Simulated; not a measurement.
A series of calculations on CH9PSi

Part 1: Relaxation

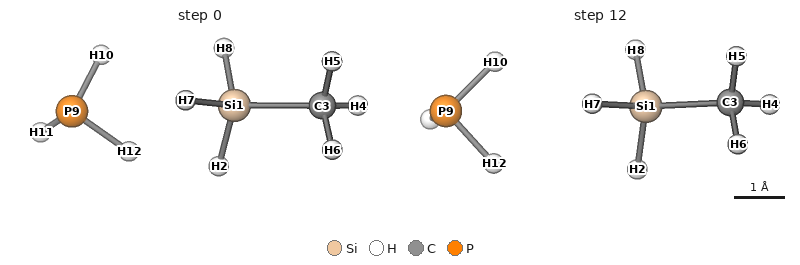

The structure of CH₉PSi before (left) and after (right) a relaxation, at one scale.

A ball-and-stick model, seen at a tilt.

The run was meant to prepare an end point of a later path (reaction) calculation, from a guessed geometry; whether the relaxed structure still is that end point isn't judged here.

These are results of RKS PBE-D4/6-31G*, not measurements. Settings: no spin polarisation; force threshold 0.03 eV/Å; at most 50 steps.

Q: Summarise the run.

A: The energy falls by 0.197 eV in 10 accepted moves (12 points after the start). The largest force component goes from 0.63 to 0.023 eV/Å. The line search rejected the trial steps at points 6, 9 of the run, counted from 0. The forces were under the threshold at step 4 (counted from 0), but the run went on from there. The largest move after the best rigid fit is that of H12, 0.76 Å. By element the largest moves are H 0.76 Å, P 0.54 Å, Si 0.24 Å, C 0.20 Å. Near-neighbour distances that change, for instance: Si1–H2 1.476 → 1.502 Å, P9–H11 1.446 → 1.437 Å.

Part 2: Relaxation

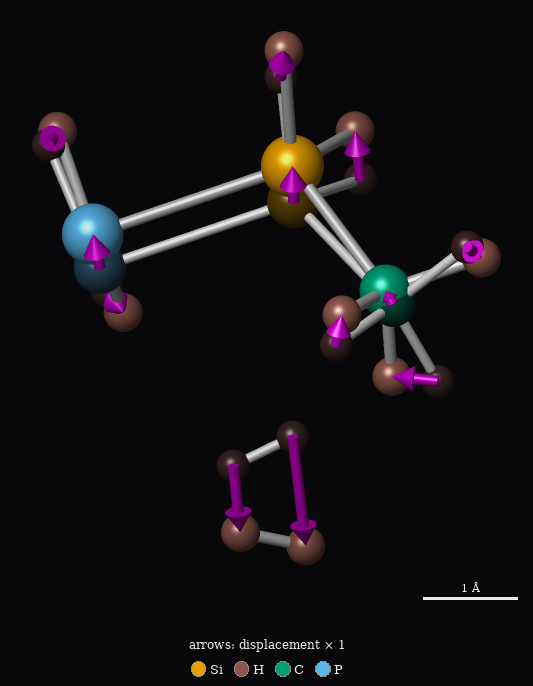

This is a relaxation of CH$_{9}$PSi. The starting structure is drawn faded, the final one solid; purple arrows show the displacements, at their true length. The two geometries are superimposed by the best rigid fit.

A ball-and-stick model, seen at a tilt.

The run was meant to prepare an end point of a later path (reaction) calculation, from a guessed geometry; whether the relaxed structure still is that end point isn't judged here.

The calculation used an electronic-structure code, RKS PBE-D4/6-31G*. Settings: no spin polarisation; force threshold 0.03 eV/Å; at most 50 steps.

### What happened in the run?

An H atom moves most after the best rigid fit: 1.29 Å. By element the largest moves are H 1.29 Å, Si 0.44 Å, P 0.41 Å, C 0.17 Å. Some distances before and after: P–Si 2.213 → 2.282 Å, H–H 0.711 → 0.750 Å, C–Si 1.898 → 1.892 Å, H–P 1.433 → 1.438 Å. Bond angles that change, for instance: C–Si–P 114.5° → 109.5°, C–Si–H 107.4° → 110.4°, Si–P–H 97.4° → 94.5°. Among other motions, groups turn about P–Si by about 35°, C–Si by about 20°. Over 13 accepted moves (14 points after the start) the energy falls by 26.1 kJ/mol. The largest force component goes from 1.4 to 0.016 eV/Å. The line search rejected the trial step at point 6 of the run, counted from 0. The forces were under the threshold at step 10 (counted from 0), but the run went on from there. Cost: 36 s on 1 thread of Arm Neoverse V2, on a shared host, peak memory 0.13 GiB.

Limits of the set-up: the start holds two separate molecules, 2.2 Å apart at their closest, whose relative position is a soft coordinate.

Part 3: Path

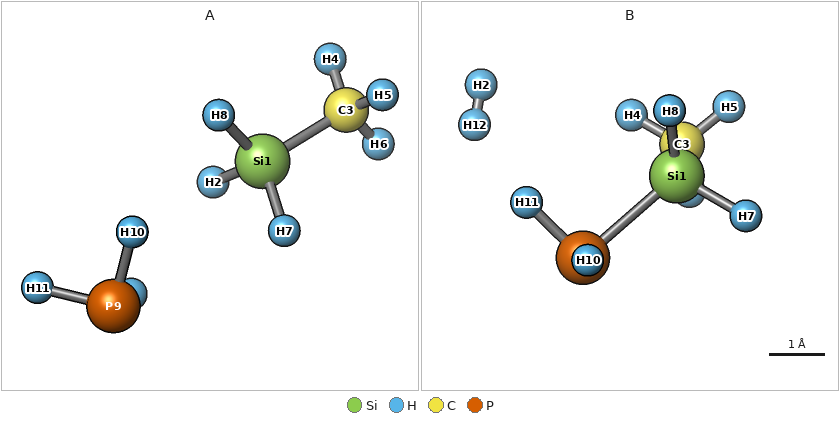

The two relaxed end points of a path for CH$_{9}$PSi, made up at the start of CH6Si and PH3. Style: ball-and-stick. Shown from a free direction.

Computed with an electronic-structure code, RKS PBE-D4/6-31G*.

Run with 5 movable images; climbing image; force threshold 0.05 eV/Å; iteration limit 60.

Start:
```xyz
12

Si    0.4669   -0.1454   -0.0464
H     0.6284   -0.4095    1.4238
C     2.1478    0.0572   -0.8894
H     2.7585   -0.8539   -0.7737
H     2.0255    0.2516   -1.9679
H     2.7074    0.9009   -0.4520
H    -0.3671    1.0944   -0.2024
H    -0.3003   -1.2938   -0.6383
P    -3.3664    0.2578    1.4737
H    -2.8595   -0.5892    0.4298
H    -3.8367   -0.8611    2.2438
H    -2.1040    0.2790    2.1575
```

End:
```xyz
12

Si   -0.5220   -0.0756   -0.9468
H     0.7259   -1.3628    3.0547
C     1.2344    0.2911   -0.3478
H     1.4444   -0.2258    0.6035
H     1.9765   -0.0458   -1.0913
H     1.3740    1.3732   -0.1881
H    -0.7958    0.6445   -2.2374
H    -0.6880   -1.5483   -1.2054
P    -2.0275    0.7249    0.5702
H    -3.1639    0.1153   -0.0646
H    -1.8581   -0.3710    1.4852
H     0.2007   -0.8318    3.1264
```

Predict the minimum-energy path and its barrier.

The highest point, image 3, lies 260.9 kJ/mol above the start and 267.7 kJ/mol above the end; the end is at −6.9 kJ/mol relative to the start. Image 5 lies below both ends, at −7.9 kJ/mol, which points to an intermediate minimum that so few images don't resolve. Breaking: P9–H12 (1.44 → 1.81 at the top → 3.73 Å), Si1–H2 (1.50 → 1.74 at the top → 4.38 Å). Forming: H2–H12 (2.91 → 1.07 at the top → 0.75 Å), Si1–P9 (4.14 → 2.80 at the top → 2.28 Å). The band converged in 29 iterations, with a climbing image at the top. At the top, the vibrational analysis gives one imaginary mode (1447i cm⁻¹), as a transition state must have.

Energies of the converged images:

```tsv
image	path (Å)	E (kJ/mol)
0	0.00	0.0
1	2.25	-0.4
2	4.50	2.9
3	6.75	260.9
4	9.51	-7.3
5	12.26	-7.9
6	15.02	-6.9
```

The geometry at the top of the path:

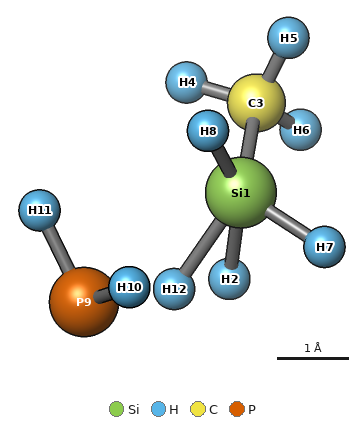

Limits of the set-up: the start holds two separate molecules, 2.9 Å apart at their closest, whose relative position is a soft coordinate.

The run took 5.1 min on 1 thread of Arm Neoverse V2 (shared host), peak memory 0.12 GiB.
